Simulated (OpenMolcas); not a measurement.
# Excited-state calculation of BSiN$_{2}$H$_{5}$ (part 1 of 3)

BSiN$_{2}$H$_{5}$, SMILES N[SiH]1BN1, computed with CASPT2/ANO-RCC-VDZP, DKH2 (OpenMolcas 26.06).

Some settings of this run were made unusual or wrong on purpose. The geometry comes from this level: PBE0-D4/def2-TZVP.

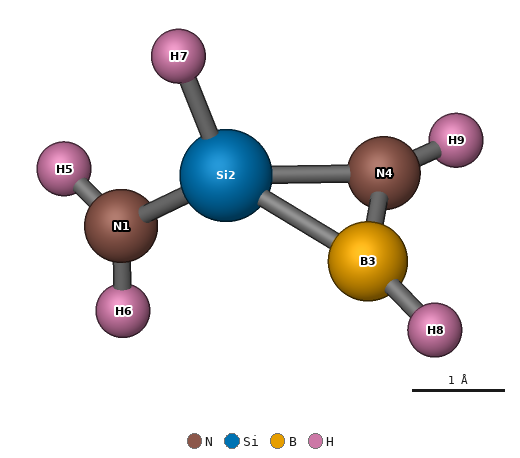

The input geometry (ball-and-stick view, seen at a tilt; atoms are numbered from 1 in the order of the input).

The input
```
* BH5N2Si CASPT2

&GATEWAY
  Coord
  9
  bohr
  N     -1.20526732     3.00107406     0.41233824
  Si     0.48925009     0.33164693     1.00249971
  B     -0.44200694    -3.07231673     0.20824782
  N      1.22926684    -1.83605790    -1.39537377
  H     -0.41819639     4.73055141     0.40232269
  H     -2.95137426     2.98066502    -0.33504844
  H      2.72347329     1.17333095     2.46647054
  H     -1.40085398    -5.10679588     0.21618467
  H      2.14294943    -2.28959217    -3.01014474
  Basis
  ANO-RCC-VDZP
  Group
  NoSym
  RICD

&SEWARD

&RASSCF
  FileOrb
  $CurrDir/step2.RasOrb
  Spin
  1
  Nactel
  6 0 0
  Inactive
  16
  Ras2
  6
  CIRoot
  3 3 1
  OrbListing
  Nothing

&CASPT2
  Multistate
  all
  IPEA
  3
```

Launch command:
```bash
export MOLCAS_MEM=1860
pymolcas step14.inp > step14.log
```

The program's output
```
--- Start Module: gateway ---

                                              &GATEWAY

                       available to each process: 1.9 GB of memory, 1 thread

++    Symmetry information:
      ---------------------

                    Character Table for C1

                             E
                    a        1  x, y, xy, Rz, z, xz, Ry, yz, Rx, I
--

++    Basis set information:
      ----------------------

      Basis set label: N.ANO-RCC...3S2P1D.

      Electronic valence basis set:
      ------------------
      Associated Effective Charge   7.000000 au
      Associated Actual Charge      7.000000 au
      Nuclear Model: Point charge

      Shell  nPrim  nBasis  Cartesian Spherical Contaminant
         s      14       3        X
         p       9       2        X
         d       4       1                 X

      Basis set label: SI.ANO-RCC...4S3P1D.

      Electronic valence basis set:
      ------------------
      Associated Effective Charge  14.000000 au
      Associated Actual Charge     14.000000 au
      Nuclear Model: Point charge

      Shell  nPrim  nBasis  Cartesian Spherical Contaminant
         s      17       4        X
         p      12       3        X
         d       5       1                 X

      Basis set label: B.ANO-RCC...3S2P1D.

      Electronic valence basis set:
      ------------------
      Associated Effective Charge   5.000000 au
      Associated Actual Charge      5.000000 au
      Nuclear Model: Point charge

      Shell  nPrim  nBasis  Cartesian Spherical Contaminant
         s      14       3        X
         p       9       2        X
         d       5       1                 X

      Basis set label: N.ANO-RCC...3S2P1D.

      Electronic valence basis set:
      ------------------
      Associated Effective Charge   7.000000 au
      Associated Actual Charge      7.000000 au
      Nuclear Model: Point charge

      Shell  nPrim  nBasis  Cartesian Spherical Contaminant
         s      14       3        X
         p       9       2        X
         d       4       1                 X

      Basis set label: H.ANO-RCC...2S1P.

      Electronic valence basis set:
      ------------------
      Associated Effective Charge   1.000000 au
      Associated Actual Charge      1.000000 au
      Nuclear Model: Point charge

      Shell  nPrim  nBasis  Cartesian Spherical Contaminant
         s       8       2        X
         p       4       1        X
--

++    Molecular structure info:
      -------------------------

                    ************************************************
                    **** Cartesian Coordinates / bohr, angstrom ****
                    ************************************************

     Center  Label                x              y              z                     x              y              z
        1      N1              -1.205267       3.001074       0.412338             -0.637800       1.588100       0.218200
        2      SI2              0.489250       0.331647       1.002500              0.258900       0.175500       0.530500
        3      B3              -0.442007      -3.072317       0.208248             -0.233900      -1.625800       0.110200
        4      N4               1.229267      -1.836058      -1.395374              0.650500      -0.971600      -0.738400
        5      H5              -0.418196       4.730551       0.402323             -0.221300       2.503300       0.212900
        6      H6              -2.951374       2.980665      -0.335048             -1.561800       1.577300      -0.177300
        7      H7               2.723473       1.173331       2.466471              1.441200       0.620900       1.305200
        8      H8              -1.400854      -5.106796       0.216185             -0.741300      -2.702400       0.114400
        9      H9               2.142949      -2.289592      -3.010145              1.134000      -1.211600      -1.592900

                    ***************************************
                    *    InterNuclear Distances / bohr    *
                    ***************************************

               1 N1            2 SI2           3 B3            4 N4            5 H5            6 H6
    1 N1       0.000000
    2 SI2      3.216445        0.000000
    3 B3       6.124565        3.617326        0.000000
    4 N4       5.708995        3.316077        2.625470        0.000000
    5 H5       1.900177        4.531449        7.805318        7.004727        0.000000
    6 H6       1.899445        4.543592        6.575004        6.465514        3.165882        0.000000
    7 H7       4.795321        2.800606        5.757201        5.118878        5.175385        6.581706
    8 H8       8.112600        5.810976        2.249123        4.495818        9.888057        8.253181
    9 H9       7.135481        5.070200        4.201513        1.909972        8.215036        7.802813

               7 H7            8 H8            9 H9
    7 H7       0.000000
    8 H8       7.843077        0.000000
    9 H9       6.505548        5.559171        0.000000

                    *******************************************
                    *    InterNuclear Distances / angstrom    *
                    *******************************************

               1 N1            2 SI2           3 B3            4 N4            5 H5            6 H6
    1 N1       0.000000
    2 SI2      1.702070        0.000000
    3 B3       3.240980        1.914206        0.000000
    4 N4       3.021070        1.754792        1.389339        0.000000
    5 H5       1.005530        2.397940        4.130396        3.706742        0.000000
    6 H6       1.005143        2.404365        3.479343        3.421403        1.675313        0.000000
    7 H7       2.537575        1.482017        3.046579        2.708794        2.738696        3.482889
    8 H8       4.293003        3.075036        1.190185        2.379085        5.232534        4.367395
    9 H9       3.775934        2.683034        2.223345        1.010714        4.347210        4.129071

               7 H7            8 H8            9 H9
    7 H7       0.000000
    8 H8       4.150378        0.000000
    9 H9       3.442588        2.941787        0.000000

                    **************************************
                    *    Valence Bond Angles / degree    *
                    **************************************
                          Atom centers                 Phi
                      5 H5       1 N1       6 H6       112.86
                      4 N4       3 B3       8 H8       134.38
                      3 B3       4 N4       9 H9       135.16

           ***************************************************************
           *              Valence Dihedral Angles / degree               *
           ***************************************************************
                    Atom centers                       Phi1     Phi2     Theta
           8 H8       3 B3       4 N4       9 H9        134.38   135.16    -0.88
--

            Nuclear Potential Energy            149.96267447 au

--- Stop Module: gateway /rc=_RC_ALL_IS_WELL_ ---
--- Module gateway spent 1 second ---

--- Start Module: seward ---

                                              &SEWARD

                       available to each process: 1.9 GB of memory, 1 thread

               SEWARD will generate:
                  Multipole Moment integrals up to order  2
                  Kinetic Energy integrals
                  Nuclear Attraction integrals (point charge)
                  One-Electron Hamiltonian integrals
                  Velocity integrals
                  Relativistic Douglas-Kroll-Hess integrals:
                    - Parametrization         : EXP
                    - DKH order of Hamiltonian: 2
                    - DKH order of Properties : 0
                         - multipole moment operators
                         - electric potential operators
                         - contact operators
                  Orbital angular momentum around (  0.1285  -0.0935   0.2265 )
                  Velocity quadrupole around (  0.1285  -0.0935   0.2265 )
                  Atomic mean-field integrals
                  RI decomposed two-electron repulsion integrals stored Cholesky style
                   - acCD auxiliary basis
                   - CD Threshold:   1.00E-04

                   Integrals are discarded if absolute value <: 1.00E-14
                   Integral cutoff threshold is set to       <: 1.00E-16

            Nuclear Potential Energy            149.96267447 au

      Basis set specifications :
      Symmetry species         a
      Basis functions           85

--- Stop Module: seward /rc=_RC_ALL_IS_WELL_ ---
--- Module seward spent 2 seconds ---

--- Start Module: rasscf ---

                                              &RASSCF

                       available to each process: 1.9 GB of memory, 1 thread

      Header of the ONEINT file:
      --------------------------

      OrdInt status: non-squared

      Cartesian coordinates in angstrom:
      -----------------------------------------------------
      No.  Label        X            Y            Z
      -----------------------------------------------------
       1   N1        -0.63780000   1.58810000   0.21820000
       2   SI2        0.25890000   0.17550000   0.53050000
       3   B3        -0.23390000  -1.62580000   0.11020000
       4   N4         0.65050000  -0.97160000  -0.73840000
       5   H5        -0.22130000   2.50330000   0.21290000
       6   H6        -1.56180000   1.57730000  -0.17730000
       7   H7         1.44120000   0.62090000   1.30520000
       8   H8        -0.74130000  -2.70240000   0.11440000
       9   H9         1.13400000  -1.21160000  -1.59290000
      -----------------------------------------------------
      Nuclear repulsion energy =  149.96267447

++    Wave function specifications:
      -----------------------------

      Number of closed shell electrons          32
      Number of electrons in active shells       6
      Max number of holes in RAS1 space          0
      Max nr of electrons in RAS3 space          0
      Number of inactive orbitals               16
      Number of active orbitals                  6
      Number of secondary orbitals              63
      Spin quantum number                      0.0
      State symmetry                             1
--

++    Orbital specifications:
      -----------------------

      Symmetry species                           1
                                                 a
      Frozen orbitals                            0
      Inactive orbitals                         16
      Active orbitals                            6
      RAS1 orbitals                              0
      RAS2 orbitals                              6
      RAS3 orbitals                              0
      Secondary orbitals                        63
      Deleted orbitals                           0
      Number of basis functions                 85
--

++    CI expansion specifications:
      ----------------------------

      Number of CSFs                           175
      Number of spin combinations              210
      Number of determinants                   400
      Number of root(s) required                 3
      Root chosen for geometry opt.              3
      CI roots used                              1     2     3
      weights                                0.333 0.333 0.333
      highest root included in the CI            3
      max. size of the explicit Hamiltonian    175
--

++    Optimization specifications:
      ----------------------------

      RASSCF algorithm: LK RI/DF
      Maximum number of macro iterations       200
      Maximum number of SX iterations          100
      Threshold for RASSCF energy            1.000E-08
      Threshold for max MO rotation          1.000E-01
      Threshold for max BLB element          1.000E-04
      Level shift parameter                  5.000E-01
      Make Quasi-Newton update
--

      The MO-coefficients are taken from the file:
      step2.RasOrb
      Title: RASSCF average (pseudo-natural) orbitals

      Total molecular charge    0.00

      ************************************************************************************************************************
      *                                            Wave function control section                                             *
      ************************************************************************************************************************

                                         RASSCF iterations: Energy and convergence statistics
                                         ----------------------------------------------------

          iter iter root      energy       change     param      element    value   shift minimum  type update hh:mm:ss
 Nr of preliminary CI iterations:   1
        1   1    4    0  -426.03495491    0.00E+00  -1.90E-05   16  46 1 -5.57E-06   0.32   0.00    SX    NO    0:00:00
        2   1    4    0  -426.03495491   -6.77E-10  -1.53E-05   20  24 1  2.05E-06   0.32   0.00    SX    NO    0:00:00
        3   1    3    0  -426.03495491   -3.41E-10  -1.25E-05   20  24 1  1.82E-06   0.32   0.00    SX    NO    0:00:00
        4   1    3    0  -426.03495491   -2.23E-10  -1.04E-05   20  24 1  1.62E-06   0.32   0.00    SX    NO    0:00:00
      Convergence after  4 iterations
        5   1    3    0  -426.03495491   -1.59E-10  -1.04E-05   20  24 1  1.44E-06   0.32   0.00    SX    NO    0:00:00
```

Time and hardware: the OpenMolcas run behind this (9 atoms in its input) took 14 s on one thread of AMD EPYC 7R43 (Zen 3). The host was shared, so the time is rough.
